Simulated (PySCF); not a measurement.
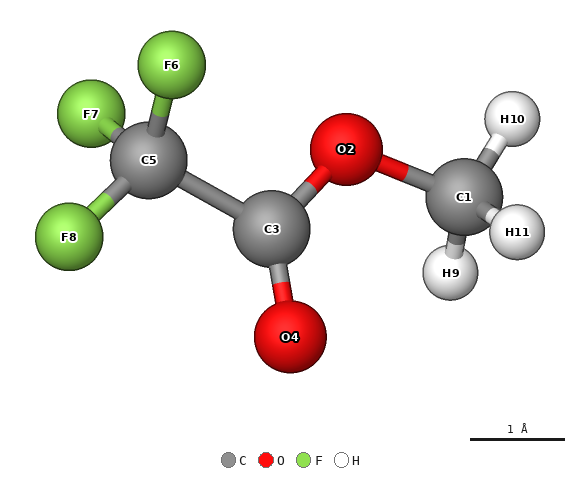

This is the input geometry for a relaxation of C₃H₃F₃O₂. Style: ball-and-stick. Shown at a tilt.

The start comes from GFN2-xTB.

Level of theory: PySCF, PBE0-D3(BJ)/def2-SVP geometry optimisation, gas phase.

```xyz
11

C    -1.8791    0.1370    0.3318
O    -0.4982    0.5038    0.3465
C     0.3605   -0.4302    0.0044
O     0.1252   -1.5553   -0.3178
C     1.8035    0.1544    0.0808
F     1.9472    1.1986   -0.7433
F     2.0844    0.5814    1.3174
F     2.7168   -0.7527   -0.2523
H    -2.0559   -0.6858    1.0258
H    -2.4261    1.0242    0.6376
H    -2.1729   -0.1729   -0.6719
```

### Predict the outcome.

The energy falls by 0.61 kcal/mol in 6 geometry steps. Largest force component: 0.78 eV/Å at the start, 0.016 eV/Å at the end. The largest moves after the best rigid fit, 0.059 Å, are those of F7 and F8. Largest moves by element: F 0.059 Å, H 0.053 Å, O 0.028 Å, C 0.022 Å. Among the contacts that change: C3–C5 1.559 → 1.540 Å, C5–F8 1.330 → 1.320 Å, C1–H10 1.086 → 1.095 Å, C5–F6 1.338 → 1.330 Å.

The structure at the end:

```xyz
11

C    -1.8634    0.1375    0.3256
O    -0.4952    0.5257    0.3298
C     0.3753   -0.4134    0.0061
O     0.1272   -1.5435   -0.2932
C     1.8038    0.1570    0.0810
F     1.9258    1.2235   -0.7046
F     2.0822    0.5238    1.3295
F     2.6809   -0.7535   -0.2985
H    -2.0375   -0.6631    1.0588
H    -2.4348    1.0323    0.5943
H    -2.1587   -0.2236   -0.6697
```

After the run, drawn alike:

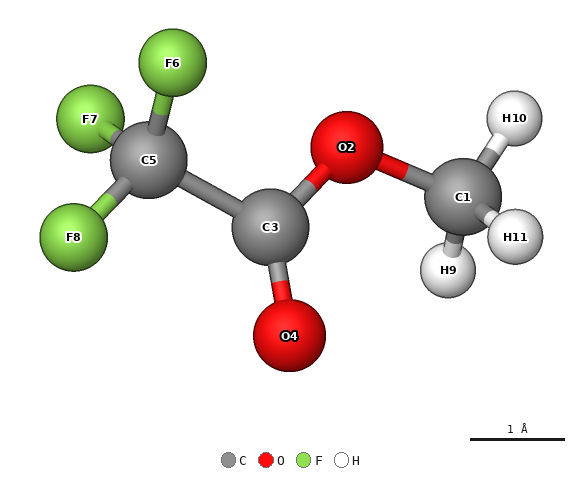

The PBE0-D3(BJ)/def2-SVP geometry optimisation behind this (11 atoms in its input) needed 38 s of wall time on one thread (processor not recorded).
